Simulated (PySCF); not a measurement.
# C₄H₇FO₃S: runs on many settings, part 2 of 2

PySCF 2.14.0. Atoms count from 0.

### Step 6. J couplings: PBE0/pcseg-1

What the job is given:

```
{"job": {"kind": "j", "xc": "PBE0", "basis": "pcseg-1"}, "charge": 0, "multiplicity": 1}
C     -2.139162     0.072895     0.103341
C     -0.967219    -0.715510     0.673677
C      0.351741    -0.395359    -0.020287
F      0.235446    -0.757769    -1.370839
C      0.781347     1.092321    -0.007544
O      2.172230     1.110181     0.097024
S      2.866241    -0.417186     0.043299
O      3.774516    -0.546343     1.128158
O      1.382549    -1.113519     0.509047
H     -2.218163    -0.093376    -0.967825
H     -2.021457     1.138393     0.284032
H     -3.061516    -0.257409     0.573080
H     -0.836566    -0.513573     1.737090
H     -1.137739    -1.786217     0.548687
H      0.456155     1.580439    -0.931482
H      0.354000     1.610976     0.856616
```

Method: PBE0/pcseg-1 indirect spin-spin coupling, non-relativistic, gas phase.

The log of the run:

```text
coarse grid: 14656 points
cycle   1  E = -879.1994953312  dE =  1.826e+00  |g| = 1.073e+00  |ddm| = 4.395e+00
cycle   2  E = -878.6677362619  dE =  5.318e-01  |g| = 1.971e+00  |ddm| = 2.515e+00
cycle   3  E = -879.3972263615  dE = -7.295e-01  |g| = 3.651e-01  |ddm| = 1.841e+00
cycle   4  E = -879.4222718028  dE = -2.505e-02  |g| = 8.885e-02  |ddm| = 3.637e-01
cycle   5  E = -879.4235705842  dE = -1.299e-03  |g| = 2.859e-02  |ddm| = 8.851e-02
cycle   6  E = -879.4237366619  dE = -1.661e-04  |g| = 7.160e-03  |ddm| = 2.849e-02
cycle   7  E = -879.4237457296  dE = -9.068e-06  |g| = 1.957e-03  |ddm| = 6.393e-03
final grid: 139416 points
cycle   8  E = -879.5188548155  dE = -3.711e-05  |g| = 1.122e-02  |ddm| = 3.215e-02
cycle   9  E = -879.5188263191  dE =  2.850e-05  |g| = 1.661e-02  |ddm| = 2.149e-02
cycle  10  E = -879.5188794503  dE = -5.313e-05  |g| = 1.651e-03  |ddm| = 1.352e-02
cycle  11  E = -879.5188799733  dE = -5.230e-07  |g| = 5.399e-04  |ddm| = 1.819e-03
cycle  12  E = -879.5188800209  dE = -4.764e-08  |g| = 2.070e-04  |ddm| = 5.998e-04
cycle  13  E = -879.5188800296  dE = -8.640e-09  |g| = 4.135e-05  |ddm| = 2.128e-04
cycle  14  E = -879.5188800299  dE = -2.999e-10  |g| = 2.066e-05  |ddm| = 5.344e-05
converged SCF energy = -879.5188800299

Indirect spin-spin couplings (Hz)
  i      j    bonds     total        FC       PSO       DSO        SD
  0 C    3 F    3      1.702     2.037    -0.397     0.101    -0.039
  0 C    9 H    1    135.766   134.288     0.737     0.742         -
  0 C   10 H    1    132.102   130.492     0.872     0.739         -
  0 C   11 H    1    137.763   136.246     0.851     0.665         -
  0 C   12 H    2     -3.341    -3.404     0.197    -0.135         -
  0 C   13 H    2     -3.343    -3.416     0.190    -0.117         -
  0 C   15 H    4      0.250     0.145    -0.097     0.202         -
  1 C    3 F    2     25.514    26.797    -2.068     0.153     0.632
  1 C    9 H    2     -3.960    -4.037     0.119    -0.042         -
  1 C   10 H    2     -3.290    -3.333     0.107    -0.064         -
  1 C   11 H    2     -2.165    -2.264     0.184    -0.085         -
  1 C   12 H    1    140.556   139.010     0.498     1.048         -
  1 C   13 H    1    145.204   143.715     0.434     1.055         -
  1 C   14 H    3      0.008     0.018     0.081    -0.091         -
  1 C   15 H    3      0.927     0.795    -0.156     0.288         -
  2 C    3 F    1   -224.018  -247.749     5.677     1.419    16.635
  2 C    9 H    3      2.426     2.316    -0.166     0.277         -
  2 C   10 H    3      1.253     1.181    -0.192     0.263         -
  2 C   11 H    3     10.487    10.530     0.186    -0.229         -
  2 C   12 H    2     -0.017    -0.194    -0.175     0.353         -
  2 C   13 H    2     -6.261    -6.354    -0.241     0.333         -
  2 C   14 H    2     -3.001    -3.195    -0.131     0.325         -
  2 C   15 H    2      3.460     3.356    -0.239     0.343         -
  3 F    4 C    2     35.564    36.303    -1.940     0.257     0.944
  3 F    5 O    3      0.886     0.073     0.154     0.020     0.639
  3 F    6 S    3      0.294     1.145    -0.964     0.037     0.076
  3 F    7 O    4      0.421    -0.105     0.044     0.261     0.222
  3 F    8 O    2    -28.570   -18.660    -4.087    -0.109    -5.715
  3 F    9 H    4      0.441     0.179    -1.122     1.509    -0.125
  3 F   10 H    4      0.241    -0.124     0.943    -0.335    -0.243
  3 F   11 H    4     -0.321     0.096     0.705    -0.980    -0.143
  3 F   12 H    3     25.074    26.652     0.344    -1.735    -0.188
  3 F   13 H    3      5.956     5.715     0.293     0.503    -0.554
  3 F   14 H    3     10.391    10.264    -0.181     1.251    -0.943
  3 F   15 H    3     25.771    26.457     1.041    -1.459    -0.267
  4 C   10 H    4      0.514     0.220    -0.164     0.458         -
  4 C   12 H    3      0.348     0.250    -0.085     0.183         -
  4 C   13 H    3      4.986     5.060     0.258    -0.333         -
  4 C   14 H    1    164.036   163.139    -0.381     1.278         -
  4 C   15 H    1    157.640   156.662    -0.287     1.265         -
  5 O   14 H    2     -8.033    -7.680    -0.328    -0.025         -
  5 O   15 H    2     -8.889    -8.487    -0.361    -0.042         -
  6 S   12 H    4     -0.237    -0.125    -0.062    -0.050         -
  6 S   14 H    3      2.752     2.946    -0.123    -0.070         -
  6 S   15 H    3     -0.770    -0.571    -0.105    -0.095         -
  7 O   14 H    4     -0.435    -0.776     0.041     0.300         -
  7 O   15 H    4     -0.231    -0.348    -0.038     0.156         -
  8 O    9 H    4      0.343     0.274    -0.048     0.118         -
  8 O   10 H    4      0.262     0.226    -0.072     0.108         -
  8 O   11 H    4     -0.765    -0.783    -0.109     0.127         -
  8 O   12 H    3     -0.432    -0.276     0.005    -0.161         -
  8 O   13 H    3     -0.782    -0.627     0.005    -0.159         -
  8 O   14 H    3     -0.230    -0.286    -0.154     0.210         -
  8 O   15 H    3     -0.739    -0.759    -0.026     0.046         -
  9 H   10 H    2    -11.926   -11.494     1.849    -2.281         -
  9 H   11 H    2    -13.408   -12.880     1.955    -2.483         -
  9 H   12 H    3     11.271    12.113     1.762    -2.603         -
  9 H   13 H    3      1.772     1.783     0.234    -0.245         -
  9 H   14 H    5      0.387     0.032    -0.615     0.970         -
 10 H   11 H    2    -12.924   -12.404     1.990    -2.510         -
 10 H   12 H    3      2.700     2.677     0.152    -0.129         -
 10 H   13 H    3     11.287    12.131     1.758    -2.603         -
 10 H   14 H    5      0.685     0.106    -0.968     1.548         -
 10 H   15 H    5      0.699    -0.145    -1.569     2.413         -
 11 H   12 H    3      1.957     2.041     0.339    -0.423         -
 11 H   13 H    3      3.063     3.047     0.164    -0.148         -
 11 H   15 H    5     -0.169    -0.043     0.414    -0.540         -
 12 H   13 H    2    -13.346   -13.159     1.515    -1.702         -
 12 H   14 H    4      0.244     0.566     0.804    -1.126         -
 12 H   15 H    4      0.765     0.097    -1.141     1.808         -
 14 H   15 H    2     -7.659    -7.516     1.366    -1.509         -
```

Run time: 31 s. Hardware: 1 thread of Arm Neoverse V2, shared host; peak memory 0.86 GiB.

The basis is not made for couplings: without tight functions at the nuclei these values are rough.

Couplings of 1 Hz or more over one to four bonds, nine at most for each number, with means over like pairs (isotopes 13C, 19F, 1H, 17O, 33S):

```csv
pair,bonds,J (Hz),Fermi contact (Hz),dihedral (°)
C2–F3,1,-224.0,-247.7,–
C4–H14,1,164.0,163.1,–
C4–H15,1,157.6,156.7,–
C1–H13,1,145.2,143.7,–
C1–H12,1,140.6,139.0,–
C0–H9,1,135.2,133.7,–
F3–C4,2,35.6,36.3,–
F3–O8,2,-28.6,-18.7,–
C1–F3,2,25.5,26.8,–
H12–H13,2,-13.3,-13.2,–
H9–H10,2,-12.8,-12.3,–
O5–H15,2,-8.9,-8.5,–
O5–H14,2,-8.0,-7.7,–
H14–H15,2,-7.7,-7.5,–
C2–H13,2,-6.3,-6.4,–
F3–H15,3,25.8,26.5,147
F3–H12,3,25.1,26.7,175
F3–H14,3,10.4,10.3,25
F3–H13,3,6.0,5.7,59
H9–H13,3,5.4,5.7,–
H9–H12,3,5.3,5.6,–
C4–H13,3,5.0,5.1,178
C2–H9,3,4.7,4.7,–
S6–H14,3,2.8,2.9,-115
```

Means hide unlike values in this fixed geometry: H9–H13 from 1.8 to 11.3 Hz; H9–H12 from 2.0 to 11.3 Hz; C2–H9 from 1.3 to 10.5 Hz. They hold only if the pairs exchange fast.

The spin-dipole term was solved for some atoms only; pairs without it lack that part.

The response was solved for the nuclei of F, H alone, so couplings that need other nuclei can be missing.

Quadrupole couplings from the field gradients of the same density:

```csv
atom,isotope,eQq/h (MHz),η
S6,33S,37.5,0.44
O5,17O,10.6,1.00
O8,17O,9.447,0.99
O7,17O,-6.664,1.00
```

Joined with the shifts from before (BHandHLYP/6-31G, unscaled), the couplings predict the line list below for 600 MHz.

¹H NMR δ 4.93 (dd, J = 10.4, 7.7 Hz, 1H), 4.83 (dd, J = 25.8, 7.7 Hz, 1H), 2.58 (ddq, J = 13.3, 6.0, 5.4 Hz, 1H), 1.93 (ddq, J = 25.1, 13.3, 5.3 Hz, 1H), 1.24 (t, J = 5.3 Hz, 3H).

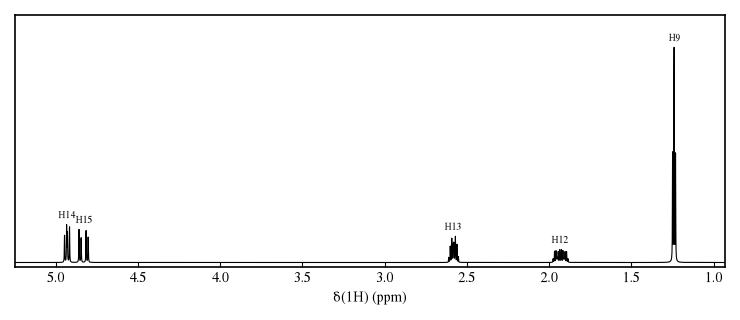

Simulated proton spectrum at 600 MHz, by exact diagonalisation of each spin system; lines 1.2 Hz wide, exchangeable protons uncoupled.

### Step 7. Summary of results

This closing draws on all 2 parts.

| quantity | value |
| --- | --- |
| ¹³C shifts against TMS (BHandHLYP/6-31G) | 115.6, 72.9, 31.5, 9.7 ppm |
| ¹H shifts against TMS (BHandHLYP/6-31G, means over atoms taken as alike) | 4.93, 4.83, 2.58, 1.93, 1.24 ppm |
| ¹⁹F shifts against CFCl3 (BHandHLYP/6-31G) | -109.1 ppm |
| ¹⁷O shifts against H2O (BHandHLYP/6-31G) | 301.1, 228.3, 152.8 ppm |
| shieldings of S (BHandHLYP/6-31G) | S6 9.1 ppm |
| largest coupling of the table (PBE0/pcseg-1) | ¹J(C,F) C2–F3, -224.0 Hz |
| property runs in this session | 5, of which 1 failed and 2 gave unsound results |

**Reading.** Single values in the summary come from the first sound run of each kind (BHandHLYP/6-31G; PBE0/pcseg-1), which need not be the best level. At BHandHLYP/6-31G: The widest tensor belongs to O7: span 496 ppm, with a paramagnetic part of -373 ppm. In the run at PBE0/pcseg-1, the largest coupling of the table is C2–F3, -224.0 Hz, of which the Fermi-contact term gives -247.7 Hz. Couplings across rotatable bonds belong to this one conformer; where others are populated, the observed values are averages. Couplings from bases without tight functions are rough.
